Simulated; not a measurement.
```yaml
atoms:
  - { symbol: Al, position_ang: [-0.2502, 1.5255, -0.2342] }
  - { symbol: C, position_ang: [0.2850, -0.2661, 0.3421] }
  - { symbol: Cl, position_ang: [1.1085, -0.3577, 1.9179] }
  - { symbol: B, position_ang: [-0.1764, -1.6135, -0.1896] }
  - { symbol: O, position_ang: [0.9543, -1.1375, -0.6925] }
  - { symbol: H, position_ang: [-0.3363, 2.6882, 0.8303] }
  - { symbol: H, position_ang: [-0.6433, 1.6856, -1.7588] }
  - { symbol: H, position_ang: [-0.8494, -2.5815, -0.2714] }
```

Geometry: PBE0-D4/def2-TZVP.

Theory: RKS PBE0-D4/def2-TZVPP.

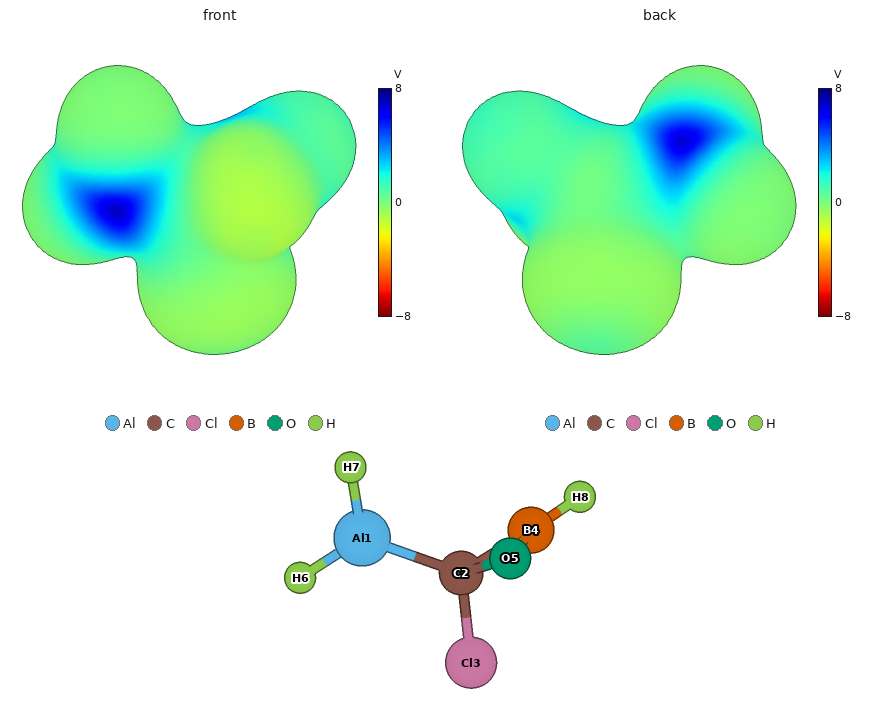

CH3AlBClO. The molecular electrostatic potential painted on the density surface at 0.004 e/bohr³, seen from the front and from behind; the colour scale runs from red (negative) to blue (positive). The bare structure is drawn below in the same view.

Which sites attract a positive test charge, and which a negative one?

Answer. A positive charge is drawn to the negative regions and a negative charge to the positive ones. The most negative region (about −1.0 V) lies over O5, the most positive (about +6.5 V) over Al1. Cl3 shows a σ-hole: about +0.6 V at the tip opposite its bond, against about −0.4 V on its flanks. O5 is a likely acceptor of a hydrogen bond.

Cost: the PBE0-D4/def2-TZVPP single point behind this (8 atoms in its input) took 4.3 s (wall time) on 2 threads of Arm Neoverse V1. Launch command: `dft run in.yaml --threads 2 --pin off --events-out ev --progress --plain --max-ram 4352MiB`. The host was shared, so the time is rough. The program was a development build.
